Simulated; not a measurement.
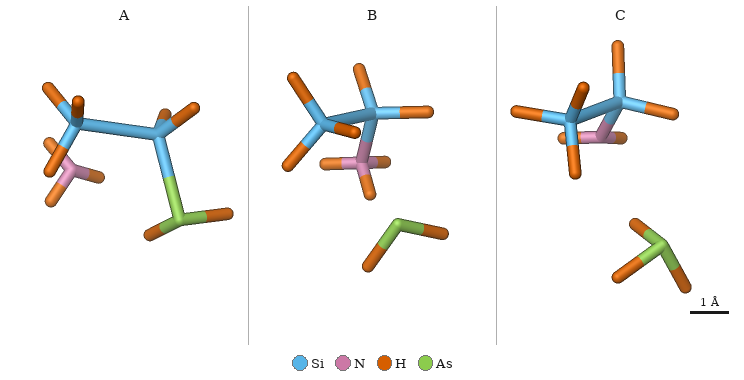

Three geometries of Si2AsNH10: a saddle point and the two minima that it joins, in shuffled order. A stick model, seen from a free direction. Sticks join atoms that are closer than about 1.2 times the sum of their covalent radii (a little more with hydrogen).

Stationary points at PBE0-D4/def2-TZVP, single-point energies with CCSD(T)/CBS, BHLYP-D4, BLYP-D4, B2PLYP, CAM-B3LYP-D4, RPA@PBE (def2-TZVPP where no basis is named). The energies are electronic, without zero-point or thermal terms, and both ends are the minima reached downhill from the saddle, with any fragments still in contact. CCSD(T)/CBS stands for a frozen-core estimate: MP2 correlation extrapolated from def2-TZVPP and def2-QZVPP, CCSD(T) minus MP2 from the smaller set.

**Which frame is the transition state, what reaction does it lead through, and what barrier is to be expected?**

Frame B is the saddle point. Counted by bonded pieces, C holds AsH₃ + Si₂H₇N and A holds NH₃ + Si₂AsH₇. From C over the saddle to A, bonds form: As–Si (4.20 → 3.31 → 2.37 Å), H–N (2.85 → 1.10 → 1.01 Å). Bonds break: N–Si (1.73 → 1.86 → 3.23 Å), As–H (1.52 → 2.18 → 4.10 Å). The saddle has one imaginary mode, 154i cm⁻¹. With CCSD(T)/CBS the barrier is 29.5 kcal/mol from C and 30.9 kcal/mol from A, and A lies 1.4 kcal/mol below C.

| level | barrier from C (kcal/mol) | barrier from A (kcal/mol) | A less C (kcal/mol) |
| --- | --- | --- | --- |
| CCSD(T)/CBS | 29.5 | 30.9 | −1.4 |
| BHLYP-D4 | 32.5 | 32.8 | −0.3 |
| BLYP-D4 | 27.3 | 28.7 | −1.4 |
| B2PLYP | 31.6 | 31.8 | −0.2 |
| CAM-B3LYP-D4 | 32.3 | 31.6 | 0.7 |
| RPA@PBE | 33.7 | 34.2 | −0.5 |

Against CCSD(T)/CBS, B2PLYP comes closest on the barrier from C (+2.1 kcal/mol) and RPA@PBE misses most (+4.2 kcal/mol).

Limits of the set-up: the start holds two separate molecules, 2.8 Å apart at their closest, whose relative position is a soft coordinate.

Timing: 18 of the runs behind this (inputs of 14 atoms) needed 1.9 s to 2.9 min of wall time each (median 4 s), on 8 threads of Arm Neoverse V1. Among them: BLYP-D4/def2-TZVPP (3 runs), 1.9 to 2 s each; BHLYP-D4/def2-TZVPP (3 runs), 2.6 to 2.7 s each; CAM-B3LYP-D4/def2-TZVPP (3 runs), 3.1 to 3.4 s each; PBE0-D4/def2-TZVP vibrational analysis (3 runs), 2.7 to 2.9 min each. Launch command: `dft run in.yaml --threads 8 --pin off --events-out ev --progress --plain --max-ram 19148MiB`. This isn't a like-for-like benchmark. The hosts were shared with other jobs. The program was a development build.
